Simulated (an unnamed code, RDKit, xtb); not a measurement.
# C9H12O: which of the isomers drawn lies lowest?

A sample of isomers of C9H12O is drawn. Aim: find which of them has the lowest free energy at 298.15 K, then its properties. The sample is small against all isomers, and the most stable one of this formula need not be in it.

The funnel: GFN2-xTB relaxations, single points with a density functional, relaxations at B3LYP-D3(BJ)/def2-SVP, harmonic vibrations (at GFN2-xTB), and a last energy at a higher level. All values are calculated.

## (1) Candidates

Isomers were taken from a list of plausible structures; this is a sample, not all of them. That gives 2 candidates.

```
label            SMILES     spin
 c268  CC(C)c1cccc(O)c1  singlet
 c854  CC(C)c1ccc(O)cc1  singlet
```

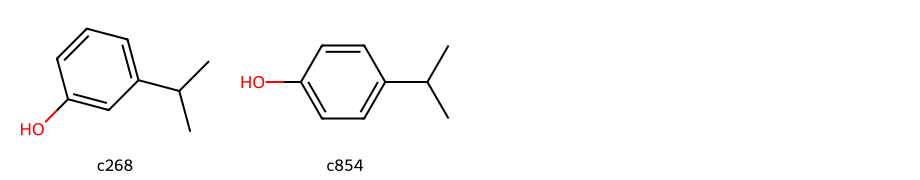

Structural formulas of the candidates.

Candidates are built by distance geometry, with a force field where one applies, in up to four conformers (letters a to d).

## (2) Cheap relaxation of all starts

All 2 starts are relaxed the same way. One of them, c854a (taken from a list of plausible isomers, embedded by distance geometry and MMFF94), in full:

File start.xyz:

```xyz
22
c854a
C     -0.905349    -2.297676    -2.016649
C      0.166826    -1.245652    -1.578229
C      0.292821    -0.158745    -2.701079
C     -0.175469    -0.668543    -0.272033
C     -1.387686     0.079703    -0.006029
C     -1.675459     0.629452     1.234615
C     -0.722678     0.427971     2.273526
C      0.445393    -0.258026     2.058653
C      0.681542    -0.801108     0.844182
O     -1.019897     0.949533     3.527882
H     -0.962894    -3.057755    -1.256823
H     -1.852185    -1.861350    -2.191458
H     -0.588191    -2.790554    -2.944434
H      1.088974    -1.780672    -1.526222
H      0.620792    -0.632938    -3.593255
H     -0.651960     0.378728    -2.827389
H      1.060027     0.561214    -2.356062
H     -2.051969     0.210326    -0.806392
H     -2.599204     1.165969     1.375151
H     -1.852419     1.442841     3.491956
H      1.107226    -0.367020     2.904639
H      1.654090    -1.367452     0.711300
```

The run is started by

```bash
$ xtb start.xyz --gfn 2 --opt
```

Log, shortened:

```text
* xtb version 6.7.1
[...]
          :  # basis functions                  52          :
[...]
          :  # electrons                        54          :
[...]
          :  Hamiltonian                  GFN2-xTB          :
[...]
          :  net charge                          0          :
          :  unpaired electrons                  0          :
[...]
   *** convergence criteria satisfied after 11 iterations ***
[...]
   *** GEOMETRY OPTIMIZATION CONVERGED AFTER 6 ITERATIONS ***
[...]
   *** convergence criteria satisfied after 3 iterations ***
[...]
         ::                     SUMMARY                     ::
         :::::::::::::::::::::::::::::::::::::::::::::::::::::
         :: total energy             -29.454564462173 Eh    ::
         :: gradient norm              0.000650293822 Eh/a0 ::
         :: HOMO-LUMO gap              4.233991326569 eV    ::
         ::.................................................::
         :: SCC energy               -29.921148139374 Eh    ::
         :: -> isotropic ES            0.023266356407 Eh    ::
         :: -> anisotropic ES          0.006591955038 Eh    ::
         :: -> anisotropic XC          0.013355226067 Eh    ::
         :: -> dispersion             -0.017619698234 Eh    ::
         :: repulsion energy           0.466583677200 Eh    ::
         :: add. restraining           0.000000000000 Eh    ::
         :: total charge              -0.000000000000 e     ::
         :::::::::::::::::::::::::::::::::::::::::::::::::::::
[...]
        27        2.0000           -0.3746229             -10.1940 (HOMO)
        28                         -0.2190266              -5.9600 (LUMO)
[...]
     #   Z          covCN         q      C6AA      α(0)
     1   6          3.756    -0.103    22.516     6.766
     2   6          3.855    -0.014    20.785     6.484
     3   6          3.756    -0.103    22.515     6.766
     4   6          2.972    -0.000    28.035     8.685
     5   6          2.926    -0.035    28.875     8.812
     6   6          2.917    -0.072    29.798     8.951
     7   6          2.847     0.142    24.911     8.180
     8   6          2.918    -0.055    29.369     8.887
     9   6          2.927    -0.039    28.973     8.827
    10   8          1.659    -0.396    20.776     6.153
    11   1          0.925     0.033     2.541     2.493
    12   1          0.925     0.037     2.491     2.468
    13   1          0.925     0.035     2.510     2.477
    14   1          0.924     0.031     2.570     2.507
[...]
molecular dipole:
                 x           y           z       tot (Debye)
 q only:       -0.305       0.063      -0.342
   full:       -0.507       0.161      -0.387       1.673
molecular quadrupole (traceless):
[...]
          | TOTAL ENERGY              -29.454564462173 Eh   |
          | GRADIENT NORM               0.000650293822 Eh/α |
          | HOMO-LUMO GAP               4.233991326569 eV   |
           -------------------------------------------------
[...]
```

## (3) What the search left

2 of the 2 relaxations converged. 2 distinct structures remain:

```
label  start      SMILES after     spin  energy (kcal/mol)
c268a  drawn  CC(C)c1cccc(O)c1  singlet                0.0
c854a  drawn  CC(C)c1ccc(O)cc1  singlet                0.3
```

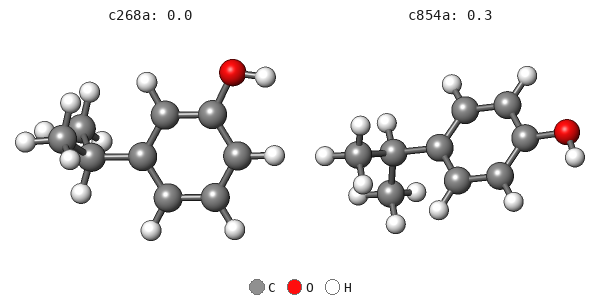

The 2 lowest minima that did not fall apart, with their GFN2-xTB energies in kcal/mol.

## (4) Second filter: single points

A choice of the minima (the low ones first, few conformers of a pattern, up to a cap) and the lowest that fell apart get a single point at r2SCAN-D4/def2-SVP on the tight-binding geometry, and one at HF/STO-3G for comparison. The lowest singlets are also tried as triplets at the same geometry (label ending in t). The first, c268a:

File input.yaml:

```yaml
basis:
  gaussian: {orbitals: def2-SVP}
crystal:
  periodic: [false, false, false]
  atoms:
    - {symbol: C, position_ang: [0.091155, -0.417303, -2.486078]}
    - {symbol: C, position_ang: [0.297967, -1.234888, -1.209590]}
    - {symbol: C, position_ang: [-0.992075, -1.954652, -0.811214]}
    - {symbol: C, position_ang: [0.790958, -0.357760, -0.084725]}
    - {symbol: C, position_ang: [2.027744, -0.595466, 0.503879]}
    - {symbol: C, position_ang: [2.482037, 0.204101, 1.536202]}
    - {symbol: C, position_ang: [1.711363, 1.254635, 1.999308]}
    - {symbol: C, position_ang: [0.474068, 1.501818, 1.418732]}
    - {symbol: C, position_ang: [0.020895, 0.696122, 0.381765]}
    - {symbol: O, position_ang: [-0.328587, 2.522639, 1.833477]}
    - {symbol: H, position_ang: [1.009464, 0.098277, -2.758186]}
    - {symbol: H, position_ang: [-0.197499, -1.069157, -3.307952]}
    - {symbol: H, position_ang: [-0.690032, 0.325271, -2.346045]}
    - {symbol: H, position_ang: [1.063429, -1.992830, -1.410334]}
    - {symbol: H, position_ang: [-1.302550, -2.635770, -1.600770]}
    - {symbol: H, position_ang: [-0.839389, -2.527544, 0.100738]}
    - {symbol: H, position_ang: [-1.793378, -1.241289, -0.637732]}
    - {symbol: H, position_ang: [2.639158, -1.413371, 0.151492]}
    - {symbol: H, position_ang: [3.444534, 0.010549, 1.986488]}
    - {symbol: H, position_ang: [2.065337, 1.881647, 2.807424]}
    - {symbol: H, position_ang: [0.100894, 3.000100, 2.553199]}
    - {symbol: H, position_ang: [-0.944525, 0.918115, -0.043970]}
hamiltonian: {xc: r2scan, dispersion: d4}
scf: {lower_state_search: "off"}
```

The run is started by

```bash
$ dft run input.yaml --threads 4 --pin off --max-ram 8700MiB --events-out events.jsonl --progress --plain --runs-dir runs
```

Log, shortened:

```text
Warning: RAYON_NUM_THREADS=4 ignored (pool sized by the plan → 4); use --threads N
Functional definition: r2SCAN
  name "r2SCAN"
[...]
2261 factors; their error is unknown
[...]
mean field -11560.78911963 eV, -424.8511639623 hartree, gradient 5.0e-6 eV, S^2 0.000000; 0 other end points of the search recorded, 0 dependent functions left out
reference -11560.78913256 eV, -424.8511644374 hartree; 37, 37 occupied and 163, 163 virtual orbitals, 2261 factors
Total energy: -11560.96028499 eV, -424.8574541729 hartree
Checks for a lower state left out: stability, starts, cluster_reference, orbital_swaps, neighbouring_geometries, increment
```

Wall time 3.9 s (4 threads of Arm Neoverse V1, shared host); peak memory 0.31 GiB.

Relative energies in kcal/mol, each column from its lowest structure that stays in one piece:

```
 label            SMILES     spin  GFN2-xTB  HF/STO-3G  r2SCAN-D4/def2-SVP
 c268a  CC(C)c1cccc(O)c1  singlet       0.0        0.0                 0.0
 c854a  CC(C)c1ccc(O)cc1  singlet       0.3        0.3                 0.7
c854at  CC(C)c1ccc(O)cc1  triplet         –          –                90.3
c268at  CC(C)c1cccc(O)c1  triplet         –          –                95.2
```

## (5) Third filter: density-functional geometries

3 candidates are relaxed at B3LYP-D3(BJ)/def2-SVP (chosen among the lowest in one piece, with other spins of them). The first, c268a:

input.yaml, as its differences from that of step 4:

```diff
@@ -1,3 +1 @@
-basis:
-  gaussian: {orbitals: def2-SVP}
 crystal:
@@ -27,3 +25,11 @@
     - {symbol: H, position_ang: [-0.944525, 0.918115, -0.043970]}
-hamiltonian: {xc: r2scan, dispersion: d4}
-scf: {lower_state_search: "off"}
+basis:
+  gaussian:
+    orbitals: def2-SVP
+hamiltonian:
+  xc: {name: B3LYP}
+  dispersion: d3bj
+scf:
+  lower_state_search: off
+relax:
+  f_tol: 0.006
```

The run is started by

```bash
$ dft run input.yaml --threads 4 --pin off --max-ram 8700MiB --events-out events.jsonl --progress --plain --runs-dir runs
```

Log, shortened:

```text
Warning: RAYON_NUM_THREADS=4 ignored (pool sized by the plan → 4); use --threads N
[...]
Functional definition: B3LYP
  name "B3LYP"
[...]
2311 factors; integrals over basis functions are off by at most 2.7e-4 eV
[...]
mean field -11567.69596757 eV, -425.1049859422 hartree, gradient 4.6e-6 eV, S^2 0.000000; 0 other end points of the search recorded, 0 dependent functions left out
[...]
reference -11567.69625719 eV, -425.1049965855 hartree; 37, 37 occupied and 163, 163 virtual orbitals, 2311 factors
relax step   1: F+E_penalty+E_count = -11568.74860730 eV  Δ(F+E_penalty+E_count) = +0.000e0 eV  max|allowed force component| = 5.046e-1 eV/Å  Δτ_max = 0.0000 Å  (17 SCF iters, accepted)
[...]
relax step   4: F+E_penalty+E_count = -11568.81997352 eV  Δ(F+E_penalty+E_count) = -1.142e-4 eV  max|allowed force component| = 1.241e-2 eV/Å  Δτ_max = 0.0027 Å  (13 SCF iters, accepted)
[...]
Atom 13 at     1.063945    -1.986141    -1.403649 Å, force     0.001089     0.000092     0.000837 eV/Å
Atom 14 at    -1.316822    -2.657771    -1.630413 Å, force     0.000023     0.000536     0.000221 eV/Å
Atom 15 at    -0.852878    -2.571415     0.090975 Å, force     0.000029    -0.000058    -0.000338 eV/Å
Atom 16 at    -1.827982    -1.273814    -0.635866 Å, force    -0.000539    -0.000303     0.000427 eV/Å
Atom 17 at     2.653284    -1.426352     0.149709 Å, force    -0.000479     0.000058    -0.000378 eV/Å
Atom 18 at     3.473993     0.013119     2.006833 Å, force    -0.000431     0.000170     0.000644 eV/Å
Atom 19 at     2.086652     1.905191     2.840344 Å, force     0.000101    -0.000037    -0.000011 eV/Å
Atom 20 at     0.103240     3.018269     2.569771 Å, force    -0.000157     0.000196     0.000067 eV/Å
Atom 21 at    -0.961456     0.940723    -0.032575 Å, force    -0.000040    -0.000408    -0.000260 eV/Å
Dipole moment:     0.147780     0.058081     0.149817 e Å
Checks for a lower state left out: stability, starts, cluster_reference, orbital_swaps, neighbouring_geometries, increment
```

Run time: 26 s. Hardware: 4 threads of Arm Neoverse V1, shared host; peak memory 0.71 GiB.

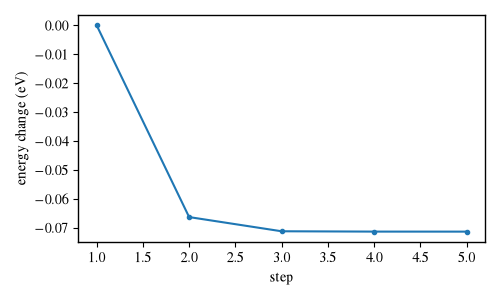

Energy along the run, all evaluated steps.

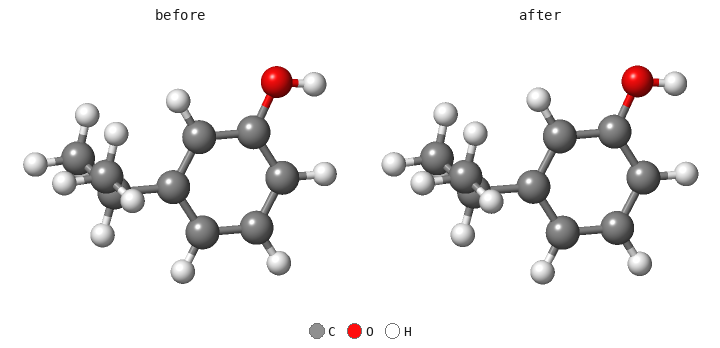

Before and after, at one scale.

After the run. Some bond lengths: C1–C2 1.536 Å, C2–C3 1.536 Å, C2–C4 1.520 Å, C4–C5 1.403 Å, C5–C6 1.396 Å, C6–C7 1.396 Å, C7–C8 1.402 Å, C4–C9 1.400 Å, C8–C9 1.400 Å, C8–O10 1.360 Å, C1–H11 1.101 Å, C1–H12 1.102 Å, C1–H13 1.102 Å, C2–H14 1.103 Å, C3–H15 1.102 Å, C3–H16 1.101 Å. Some angles: C1–C2–C3 111.3°, C1–C2–C4 111.7°, C3–C2–C4 111.7°, C2–C4–C5 120.6°, C2–C4–C9 120.6°, C5–C4–C9 118.8°, C4–C5–C6 120.4°, C5–C6–C7 120.6°, C6–C7–C8 119.4°, C7–C8–C9 120.0°.

## (6) After refinement

```
 label     spin  r2SCAN-D4/def2-SVP (kcal/mol)  B3LYP-D3(BJ)/def2-SVP, relaxed (kcal/mol)  time
 c268a  singlet                            0.0                                        0.0  26 s
 c854a  singlet                            0.7                                        0.6  26 s
c854at  triplet                           90.3                                       81.9  95 s
```

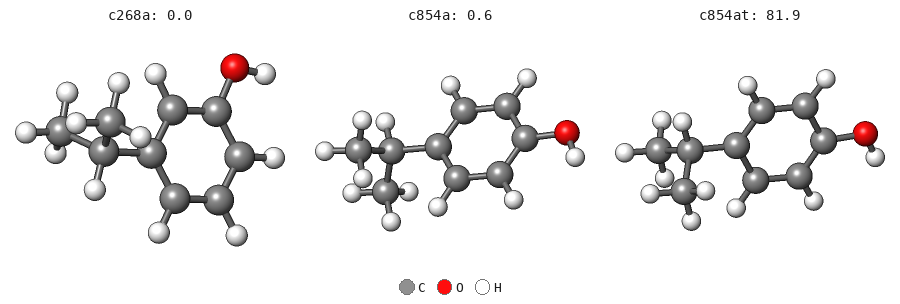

The relaxed structures, with energies at B3LYP-D3(BJ)/def2-SVP in kcal/mol.

(Continued in part 2 of 2.)
